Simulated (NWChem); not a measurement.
**Energy and gradient calculation of SeO (part 1 of 3)**

System: SeO (Selenium monoxide), SMILES O=[Se].
Method: revPBE/aug-cc-pVDZ/aug-cc-pVDZ-PP, RKS, dispersion D3(0), core potentials aug-cc-pVDZ-PP (NWChem 7.3.0).

The geometry is that of the parent species in another charge or spin state. The geometry comes from this level: GFN2-xTB.

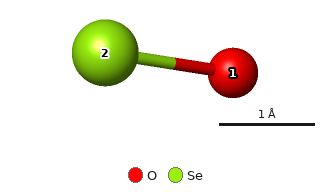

*The input geometry (ball-and-stick view, seen at a tilt; atoms are numbered from 1 in the order of the input).*

The input
```
start ose
title "OSe gradient"
memory 2200 mb
geometry noautosym nocenter
  zmatrix
    O
    Se 1 r2
  variables
    r2 1.60421
  end
end
basis spherical bse
  * library aug-cc-pVDZ except Se
  Se library aug-cc-pVDZ-PP
end
ecp bse
  Se library aug-cc-pVDZ-PP
end
basis "cd basis" spherical
  * library "weigend coulomb fitting"
end
dft
  xc revpbe cpbe96
  disp vdw 3
  grid fine
  direct
  maxiter 150
  print medium
end
task dft gradient
```

Machine: 1 thread of INTEL XEON PLATINUM @ 2.30GHz (Emerald Rapids), 24 GiB of memory available, shared host.

Command:
```bash
nwchem ose.nw > ose.out
```

Output
```
Northwest Computational Chemistry Package (NWChem) 7.3.0
             --------------------------------------------------------

           Job information
           ---------------

    nwchem branch   = 7.3.0
    use scalapack   = T
    input           = ose.nw
    prefix          = ose.
    data base       = ./ose.db
    status          = startup
    nproc           =        1

           Memory information
           ------------------

    heap     =     72089596 doubles =      550.0 Mbytes
    stack    =     72089601 doubles =      550.0 Mbytes
    global   =    144179200 doubles =     1100.0 Mbytes (distinct from heap & stack)
    total    =    288358397 doubles =     2200.0 Mbytes
    verify   = yes
    hardfail = no

           Directory information
           ---------------------

  0 permanent = .
  0 scratch   = .

                                NWChem Input Module
                                -------------------

                                   OSe gradient
                                   ------------

 Scaling coordinates for geometry "geometry" by  1.889725989
 (inverse scale =  0.529177249)

                             Geometry "geometry" -> ""
                             -------------------------

 Output coordinates in angstroms (scale by  1.889725989 to convert to a.u.)

  No.       Tag          Charge          X              Y              Z
 ---- ---------------- ---------- -------------- -------------- --------------
    1 O                    8.0000     0.00000000     0.00000000     0.00000000
    2 Se                  34.0000     0.00000000     0.00000000     1.60421000

      Atomic Mass
      -----------

      O                 15.994910
      Se                78.918300

 Effective nuclear repulsion energy (a.u.)      89.7240459341

            Nuclear Dipole moment (a.u.)
            ----------------------------
        X                 Y               Z
 ---------------- ---------------- ----------------
     0.0000000000     0.0000000000   103.0715891568

                                Z-matrix (user)
                                --------

 Units are Angstrom for bonds and degrees for angles

      Type          Name      I     J     K     L     M      Value
      ----------- --------  ----- ----- ----- ----- ----- ----------
    1 Stretch      r2          2     1                       1.60421

            XYZ format geometry
            -------------------
     2
 geometry
 O                     0.00000000     0.00000000     0.00000000
 Se                    0.00000000     0.00000000     1.60421000

 ==============================================================================
                                internuclear distances
 ------------------------------------------------------------------------------
       center one      |      center two      | atomic units |  angstroms
 ------------------------------------------------------------------------------
    2 Se               |   1 O                |     3.03152  |     1.60421
 ------------------------------------------------------------------------------
                         number of included internuclear distances:          1
 ==============================================================================

 Summary of "ao basis" -> "" (spherical)
 ------------------------------------------------------------------------------
       Tag                 Description            Shells   Functions and Types
 ---------------- ------------------------------  ------  ---------------------
 Se                      aug-cc-pVDZ-PP             12       32   5s4p3d
 *                        aug-cc-pVDZ              all atoms except Se

 **** WARNING Zero Coefficient **** on atom "              Se"
 angular momentum value:-1  standard basis set name: "aug-cc-pVDZ-PP"
 input line that generated warning:
   666: 2       1.0000000              0.0000000

 Local ECP potential is zero and ignored

                 ECP       "ecp basis" -> "" (cartesian)
                -----
  [basis functions not shown]

 Summary of "cd basis" -> "" (spherical)
 ------------------------------------------------------------------------------
       Tag                 Description            Shells   Functions and Types
 ---------------- ------------------------------  ------  ---------------------
 *                  weigend coulomb fitting           on all atoms

  pbe96 is a nonlocal functional; adding pw91lda local functional.

                                 NWChem DFT Module
                                 -----------------

                                   OSe gradient

                      Basis "ao basis" -> "ao basis" (spherical)
                      -----
  [basis functions not shown]

 Summary of "ao basis" -> "ao basis" (spherical)
 ------------------------------------------------------------------------------
       Tag                 Description            Shells   Functions and Types
 ---------------- ------------------------------  ------  ---------------------
 Se                      aug-cc-pVDZ-PP             12       32   5s4p3d
 O                        aug-cc-pVDZ                9       23   4s3p2d

                      Basis "cd basis" -> "cd basis" (spherical)
                      -----
  [basis functions not shown]

 Summary of "cd basis" -> "cd basis" (spherical)
 ------------------------------------------------------------------------------
       Tag                 Description            Shells   Functions and Types
 ---------------- ------------------------------  ------  ---------------------
 O                  weigend coulomb fitting         15       49   6s4p3d1f1g
 Se                 weigend coulomb fitting         18       58   8s4p3d2f1g

 Summary of "ao basis" -> "ao basis" (spherical)
 ------------------------------------------------------------------------------
       Tag                 Description            Shells   Functions and Types
 ---------------- ------------------------------  ------  ---------------------
 Se                      aug-cc-pVDZ-PP             12       32   5s4p3d
 O                        aug-cc-pVDZ                9       23   4s3p2d

  Caching 1-el integrals

            General Information
            -------------------
          SCF calculation type: DFT
          Wavefunction type:  closed shell.
          No. of atoms     :     2
          No. of electrons :    32
           Alpha electrons :    16
            Beta electrons :    16
          Charge           :     0
          Spin multiplicity:     1
          Use of symmetry is: off; symmetry adaption is: off
          Maximum number of iterations: 150
          This is a Direct SCF calculation.
          AO basis - number of functions:    55
                     number of shells:    21
          A Charge density fitting basis will be used.
          CD basis - number of functions:   107
                     number of shells:    33
          Convergence on energy requested:  1.00D-06
          Convergence on density requested:  1.00D-05
          Convergence on gradient requested:  5.00D-04

              XC Information
              --------------
                        RevPBE Exchange Functional  1.000
            Perdew 1991 LDA Correlation Functional  1.000 local
           PerdewBurkeErnz. Correlation Functional  1.000 non-local

             Grid Information
             ----------------
          Grid used for XC integration:  fine
          Radial quadrature: Mura-Knowles
          Angular quadrature: Lebedev.
          Tag              B.-S. Rad. Rad. Pts. Rad. Cut. Ang. Pts.
          ---              ---------- --------- --------- ---------
          O                   0.60       70          11.0       590
          Se                  1.15      140          10.0       974
          Grid pruning is: on
          Number of quadrature shells:   210
          Spatial weights used:  Erf1

          Convergence Information
          -----------------------
          Convergence aids based upon iterative change in
          total energy or number of iterations.
          Levelshifting, if invoked, occurs when the
          HOMO/LUMO gap drops below (HL_TOL):  1.00D-02
          DIIS, if invoked, will attempt to extrapolate
          using up to (NFOCK): 10 stored Fock matrices.

                    Damping( 0%)  Levelshifting(0.5)       DIIS
                  --------------- ------------------- ---------------
          dE  on:    start            ASAP                start
          dE off:    2 iters        150 iters           150 iters

      Screening Tolerance Information
      -------------------------------
          Density screening/tol_rho:  1.00D-10
          AO Gaussian exp screening on grid/accAOfunc:  14
          CD Gaussian exp screening on grid/accCDfunc:  20
          XC Gaussian exp screening on grid/accXCfunc:  20
          Schwarz screening/accCoul:  1.00D-08

      Dispersion Parameters
      ---------------------

             DFT-D3 Model
          s6 scale factor  :        1.000000000000
          s8 scale factor  :        1.010000000000
          sr6 scale factor :        0.923000000000
          sr8 scale factor :        1.000000000000
              vdW contrib  :       -0.000007796032

      Superposition of Atomic Density Guess
      -------------------------------------

 Sum of atomic energies:        -479.70427192

      Non-variational initial energy
      ------------------------------

 Total energy =    -446.668484
 1-e energy   =    -885.019528
 2-e energy   =     375.016423
 HOMO         =      -0.194729
 LUMO         =      -0.194729

   Time after variat. SCF:      0.5

      3 Center 2 Electron Integral Information
      ----------------------------------------
          Maximum number of 3-center 2e- integrals is:          323675.
            This is reduced with Schwarz screening to:          291575.
            Incore requires a per proc buffer size of:          244924.
          Minimum dble words available (all nodes) is:       144148132
                   This is reduced (for later use) to:       143717284
                      proc 0 Suggested buffer size is:          244924
                         Max Suggested buffer size is:          244924
                              no. integral batches is:            1000

          Incore memory use for 3-center 2e- integrals is turned off.
   Time prior to 1st pass:      0.5

 Grid_pts file          = ./ose.gridpts.0
 Record size in doubles =  12289        No. of grid_pts per rec  =   3070
 Max. records in memory =     75        Max. recs in file   = *********

           Memory utilization after 1st SCF pass:
           Heap Space remaining (MW):       37.58            37582812
          Stack Space remaining (MW):       72.09            72089140

   convergence    iter        energy       DeltaE   RMS-Dens  Diis-err    time
 ---------------- ----- ----------------- --------- --------- ---------  ------
 d= 0,ls=0.0,diis     1   -448.3428569996 -5.12D+02  4.81D-02  6.44D-01     0.8
 d= 0,ls=0.0,diis     2   -447.3360099042  1.01D+00  2.25D-02  8.01D+00     1.1
 d= 0,ls=0.0,diis     3   -448.4071592386 -1.07D+00  4.05D-02  1.76D-01     1.3
 d= 0,ls=0.0,diis     4   -448.4200956047 -1.29D-02  3.99D-02  8.35D-02     1.6
 d= 0,ls=0.5,diis     5   -448.4284805188 -8.38D-03  5.41D-04  1.49D-02     1.9
  Resetting Diis
 d= 0,ls=0.5,diis     6   -448.4294030247 -9.23D-04  5.15D-04  8.65D-03     2.2
 d= 0,ls=0.5,diis     7   -448.4301938960 -7.91D-04  8.66D-04  3.38D-03     2.5
 d= 0,ls=0.5,diis     8   -448.4304491810 -2.55D-04  3.45D-04  3.13D-03     2.8
 d= 0,ls=0.5,diis     9   -448.4307122496 -2.63D-04  1.62D-04  3.32D-04     3.1
 d= 0,ls=0.5,diis    10   -448.4307519993 -3.97D-05  6.83D-05  2.28D-05     3.3
 d= 0,ls=0.5,diis    11   -448.4307560744 -4.08D-06  4.16D-05  5.43D-06     3.6
 d= 0,ls=0.5,diis    12   -448.4307573060 -1.23D-06  2.74D-05  2.49D-06     3.9
 d= 0,ls=0.5,diis    13   -448.4307578749 -5.69D-07  1.88D-05  9.57D-07     4.2
 d= 0,ls=0.5,diis    14   -448.4307581160 -2.41D-07  1.26D-05  3.47D-07     4.5
 d= 0,ls=0.5,diis    15   -448.4307582200 -1.04D-07  8.63D-06  1.47D-07     4.8

         Total DFT energy =     -448.430758266631
      One electron energy =     -884.544140684488
           Coulomb energy =      410.324406589004
    Exchange-Corr. energy =      -37.545637034469
 Nuclear repulsion energy =       63.334620659354

    Dispersion correction =       -0.000007796032

 Numeric. integr. density =       32.000000056681

     Total iterative time =      4.6s

                       DFT Final Molecular Orbital Analysis
                       ------------------------------------

 Vector    1  Occ=2.000000D+00  E=-1.883296D+01
              MO Center= -1.3D-13, -2.2D-13,  1.2D-04, r^2= 1.5D-02
   Bfn.  Coefficient  Atom+Function         Bfn.  Coefficient  Atom+Function
  ----- ------------  ---------------      ----- ------------  ---------------
     1      1.004751  1 O  s

 Vector    2  Occ=2.000000D+00  E=-7.520231D+00
              MO Center=  2.6D-11, -7.1D-11,  1.6D+00, r^2= 1.1D-01
   Bfn.  Coefficient  Atom+Function         Bfn.  Coefficient  Atom+Function
  ----- ------------  ---------------      ----- ------------  ---------------
    24      0.988880  2 Se s                 26      0.047369  2 Se s

 Vector    3  Occ=2.000000D+00  E=-5.666064D+00
              MO Center=  7.9D-12, -2.2D-11,  1.6D+00, r^2= 1.1D-01
   Bfn.  Coefficient  Atom+Function         Bfn.  Coefficient  Atom+Function
  ----- ------------  ---------------      ----- ------------  ---------------
    29      0.997916  2 Se px                30      0.083999  2 Se py
```

Run time: the NWChem run behind this (2 atoms in its input) took 6 s (wall time) on one thread of Intel Xeon Platinum 8581C (Emerald Rapids). The machine was shared with other jobs, which can slow a run.
